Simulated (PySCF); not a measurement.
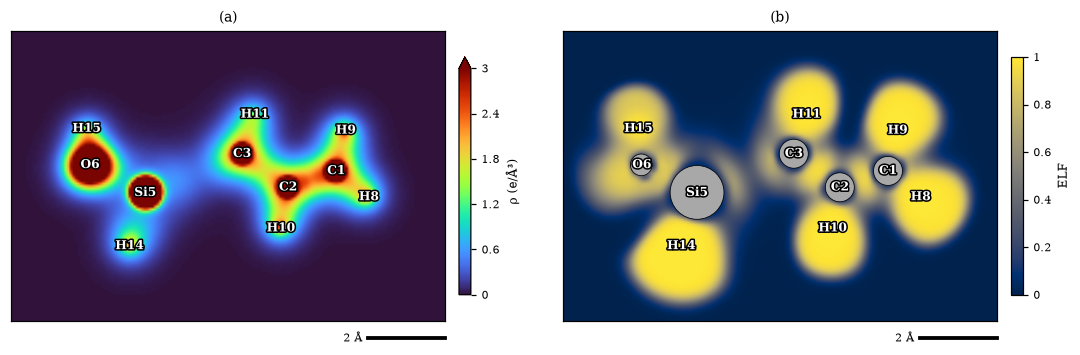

C4H10OSi2. (a) total electron density; (b) electron localisation function on the plane of atoms C3, C2 and H10. Grey discs cover the atomic cores in the ELF map.

Geometry: GFN2-xTB.

Computed with PBE0/pcSseg-1, SCF density, gas phase, non-relativistic in PySCF 2.14.0.

The calculation's input:

```
{"job": {"kind": "nmr", "xc": "PBE0", "basis": "pcSseg-1"}, "charge": 0, "multiplicity": 1}
C     -2.894381    -0.438395    -0.091426
C     -1.599398    -0.625102    -0.287361
C     -0.539521     0.360314     0.024574
C      0.546781     0.450307    -1.086105
Si     2.098221    -0.248846    -0.179564
O      3.415781     0.716537    -0.143475
Si     0.545911    -0.213161     1.544571
H     -3.624190    -1.200943    -0.305520
H     -3.277196     0.490898     0.299386
H     -1.247268    -1.572480    -0.679444
H     -1.008628     1.332347     0.191586
H      0.244736    -0.112989    -1.968453
H      0.668416     1.482094    -1.419322
H      2.711268    -1.429410    -0.780044
H      3.369561     1.639391     0.089763
H      0.553246     0.812359     2.603191
H      0.029664    -1.430892     2.177734
```

Run with:

```sh
OMP_NUM_THREADS=1 python probes_run.py task.json out
```

Read the bonding off the picture.

Answer. The plane passes through C, Si, O and H nuclei.
C–C (1.32 Å): ρ at the midpoint is about 2.3 e/Å³; the ELF peaks at about 0.95 between the atoms (a short, multiple covalent bond).
Si–O (1.63 Å): ρ at the midpoint is about 1.1 e/Å³; the ELF peaks at about 0.85 between the atoms (a shared but strongly polarised pair).
O–H (0.95 Å): ρ at the midpoint is about 3.7 e/Å³; the ELF climbs to about 1 towards the hydrogen, as it does in any bond to H; a covalent bond by its length.
C–C (1.48 Å): ρ at the midpoint is about 1.8 e/Å³; the ELF peaks at about 0.95 between the atoms; a shared electron pair.
C–H (1.08 Å): ρ is about 2 e/Å³ halfway; the ELF climbs to about 1 towards the hydrogen; a covalent bond by its length.
The ELF also peaks beside O6, away from the bonds: lone-pair regions.

Timing: the PBE0/pcSseg-1 NMR shielding run behind this (17 atoms in its input) needed 1.8 min on one thread of Intel Xeon at 2.5 GHz, with a peak memory of 0.83 GiB. The host was shared, so the time is rough.
